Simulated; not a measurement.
# Single-point calculation of Zr2S

- system: Zr2S (P-3m1, 3 atoms in the cell)
- method: DFT, PBE, paw_fr, spin-orbit coupling

The structure was made by a generator, so it may or may not be a known phase. The run did not end well. Figures and captions count atoms from 1; the log counts them from 0 in places.

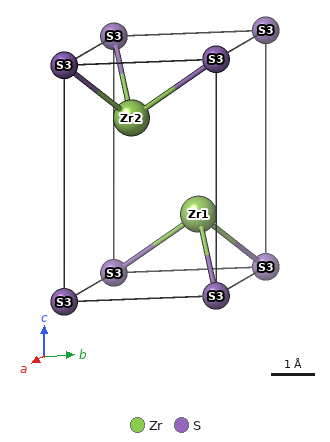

**Figure 1.** The structure (ball-and-stick view of the cell of the calculation, seen slightly off an axis; atoms are numbered from 1 in the order of the input). An atom can appear more than once, as a periodic image. Near neighbours in the periodic cell (some may lie outside the picture): Zr has 3 S at 2.63 Å; S has 6 Zr at 2.63 Å.

The input
```yaml
crystal:
  lattice:
    - [3.6781237716, 0.0, 0.0]
    - [-1.8390618858, 3.1853486245, 0.0]
    - [0.0, 0.0, 5.7313647573]
  atoms:
    - { symbol: Zr, position: [0.3333333333, 0.6666666667, 0.2718355213] }
    - { symbol: Zr, position: [0.6666666667, 0.3333333333, 0.7281644787] }
    - { symbol: S, position: [0.0, 0.0, 0.0] }
basis:
  ecutwfc: 420
kpoints:
  mp_grid: { grid: [18, 18, 8] }
hamiltonian:
  xc: pbe
  pseudopotentials: { kind: paw_fr }
scf:
  occupations: { method: gaussian, width: 0.1 }
  convergence: { dr2_threshold: 1.0e-06 }
output:
  forces: true
  eigenvalues: true
  stress: true
magnetization:
  noncollinear: true
  spin_orbit: true
```

Hardware: 1 thread of Arm Neoverse V2, 24 GiB of memory available, shared host.

Run as:
```bash
dft run input.yaml --threads 1 --pin off --max-ram 2560MiB --backend cpu --events-out ev --progress --plain --runs-dir out
```

Output
```
Warning: scf.convergence.dr2_threshold = 1e-6 eV is looser than this run's default, which is 1e-7 eV or tighter. The error in the forces grows as the threshold's square root, so leave the key out unless less accurate forces are enough
Warning: output.stress: scf.convergence.dr2_threshold = 1e-6 eV is looser than the 3e-10 eV advised for a printed stress (1e-10 eV for each atom of the cell: 3). What an SCF threshold leaves in a stress goes as its square root, and in the free energy as the threshold itself, and one threshold admits the most on a small cell: of the crystals measured, under no hybrid functional and no lock of the moments, on runs that ended without the residual-converged pass, on stresses that held no estimate of that error, the worst erred by over 100 MPa in a component at 1e-7 eV an atom and by under 5 at 1e-10. Set scf.convergence.dr2_threshold to 3e-10 eV or tighter. The threshold is an SCF's pass mark: one that does not reach it within its budget of iterations ends unconverged, or closes short of it on a stop that the run arms, and scf.convergence.dr2_threshold's page says what that costs each kind of run
Engine: dft, aarch64-unknown-linux-gnu
Pseudopotentials: kind: paw_fr
Pseudopotential: Zr, paw_fr, valence charge 12, recommended cutoff 420 eV (normal), Zr.paw#standard-fr
Pseudopotential: S, paw_fr, valence charge 6, recommended cutoff 420 eV (normal), S.paw#standard-fr
Functional definition: PBE
  parameter kappa = 0.804
  parameter beta = 0.06672455060314922
  exchange = pbe_x(kappa = kappa, mu = beta*pi^2/3)
  correlation = pbe_c(beta = beta)
non-collinear run that drives no moment, with spin-orbit: no starting moment large enough to seed its density (crystal.atoms[].spin), no starting occupations that ask for one, no magnetisation constraint and no magnetic field, so the semilocal B_xc is pinned to zero
Crystal: 3 atoms, lattice volume = 67.149 Å³
Basis set: ecut = 420 eV, 1339 PW (Γ), exchange–correlation on 50×50×80 points (8 copies of the dense FFT grid, shifted against one another)
Bands: 38, of which v1, the nominal top of the filled ones, is band 30 counted from 1 (29 counted from 0)
Symmetry: 12 space group operations + 12 with time reversal
Magnetic group: BNS 164.86 (UNI 1316), of the structure as read, at distance tolerance 4.1e-5 Å
k-points: 266 of 2592
Projection manifold: j_resolved (fully-relativistic pseudo-atomic orbitals)
Non-local potential: Zr, projectors of the file, l = 0: 3, l = 1: 4, l = 2: 4, l = 3: 4
Non-local potential: S, projectors of the file, l = 0: 2, l = 1: 4, l = 2: 4
PAW form: soft (Blöchl's): semilocal exchange-correlation on the pseudo side does not see the compensation charge
PAW one-centre angular grid: Zr, 590 points (default); XC on 64 Gauss nodes
PAW one-centre angular grid: S, 110 points (default); XC on 64 Gauss nodes
Initial density: superposition of atomic densities (chi_scale 0.1, normalization cell, long waves kept (reshape's long-wave potential 0.05 eV rms))
Initial wavefunctions: pseudopotential atomic-orbital guess
Functional: x = pbe(κ = 0.804, μ = 0.2195149727645171), c = pbe(β = 0.06672455060314922)
SCF iter   1: F=—  HF=-9275.918035 eV  |F-HF|=—  |Δ(HF+E_count)|=         —  Δρ=4.45e-2  dr2=6.06e0  dr2_m=0.00e0 (ungated)  ethr=3.10e-3  |M|=0.00e0 ∫|m|=0.00e0 μB  |m|>n=0.0e0 m-floor=0.0e0 τ_xc=0.0e0  β_m=0.30  ⟨swp⟩=5.0  Hψ=24440  notcnv=0
preconditioner: auto → Kerker (q_TF=auto, 2.385 Å⁻¹)  [metal: Δε(μ)=0.019 eV  Ē_g=5.804 eV  σ=0.100 eV  W_gap=0.11  n_scr=22 (ndim 8)  ℏωp=17.0 eV  f_vac=0.000  D(μ)=1.09/eV (n_scr^D=2)]
spin=Noncollinear: Kerker preconditioning applied to the charge; magnetization (m_x, m_y, m_z) channels mix plain (no charge-response kernel on spin).
SCF iter   2: F=—  HF=-9275.384092 eV  |F-HF|=—  |Δ(HF+E_count)|=   5.34e-1  Δρ=3.23e-2  dr2=3.59e0  dr2_m=0.00e0 (ungated)  ethr=3.10e-3  |M|=0.00e0 ∫|m|=0.00e0 μB  |m|>n=0.0e0 m-floor=0.0e0 τ_xc=0.0e0  β_m=0.65  ⟨swp⟩=2.1  Hψ=7253  notcnv=0  defer=404
SCF iter   3: F=—  HF=-9274.597055 eV  |F-HF|=—  |Δ(HF+E_count)|=   7.87e-1  Δρ=7.04e-3  dr2=1.56e-1  dr2_m=0.00e0 (ungated)  ethr=3.10e-3  |M|=0.00e0 ∫|m|=0.00e0 μB  |m|>n=0.0e0 m-floor=0.0e0 τ_xc=0.0e0  β_m=0.76  ⟨swp⟩=3.4  Hψ=9186  notcnv=0  defer=408
SCF iter   4: F=—  HF=-9274.559078 eV  |F-HF|=—  |Δ(HF+E_count)|=   3.80e-2  Δρ=2.23e-3  dr2=4.13e-3  dr2_m=0.00e0 (ungated)  ethr=5.19e-4  |M|=0.00e0 ∫|m|=0.00e0 μB  |m|>n=0.0e0 m-floor=0.0e0 τ_xc=0.0e0  β_m=0.88  ⟨swp⟩=2.2  Hψ=7701  notcnv=0  defer=666
SCF iter   5: F=—  HF=-9274.558228 eV  |F-HF|=—  |Δ(HF+E_count)|=   8.50e-4  Δρ=4.02e-4  dr2=1.79e-4  dr2_m=0.00e0 (ungated)  ethr=1.38e-5  |M|=0.00e0 ∫|m|=0.00e0 μB  |m|>n=0.0e0 m-floor=0.0e0 τ_xc=0.0e0  β_m=0.94  ⟨swp⟩=2.0  Hψ=6314  notcnv=0  defer=666
SCF iter   6: F=—  HF=-9274.558217 eV  |F-HF|=—  |Δ(HF+E_count)|=   1.08e-5  Δρ=9.84e-5  dr2=9.35e-6  dr2_m=0.00e0 (ungated)  ethr=5.98e-7  |M|=0.00e0 ∫|m|=0.00e0 μB  |m|>n=0.0e0 m-floor=0.0e0 τ_xc=0.0e0  β_m=0.97  ⟨swp⟩=2.1  Hψ=6035  notcnv=0  defer=666
```

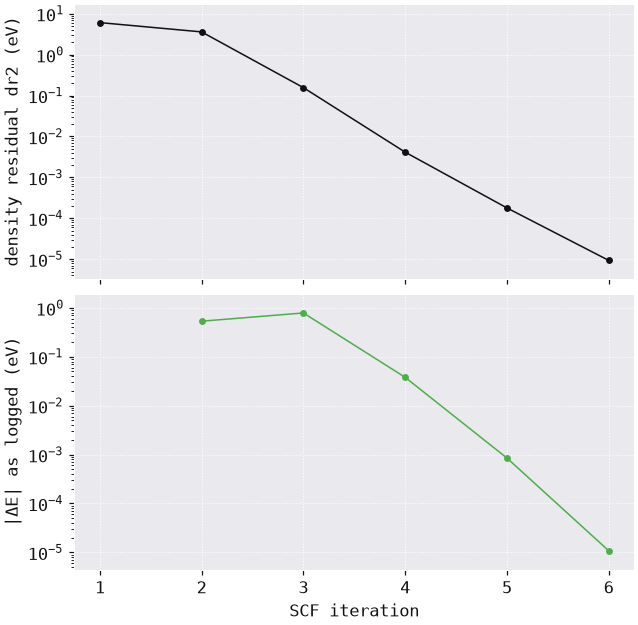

**Figure 2.** Convergence of the self-consistent field: density residual dr2 and size of the energy change against the SCF iteration. The run ended after 6 iterations.

What the run reported

```tsv
quantity	value
outcome	stopped at the time limit
space group (tolerance 0.01 Å)	P-3m1 (164)
wall time	99 s
peak memory	1.1 GiB
```

What went wrong

Settings chosen away from the usual ones: hamiltonian.pseudopotentials set to {"kind": "paw_fr"}; magnetization set to {"noncollinear": true, "spin_orbit": true}; scf.convergence.dr2_threshold set to 1e-06. The run was cut off by its time limit, so the output is incomplete. Warnings of the run: the SCF threshold is loose for the printed forces; the SCF threshold is looser than advised for the printed stress.
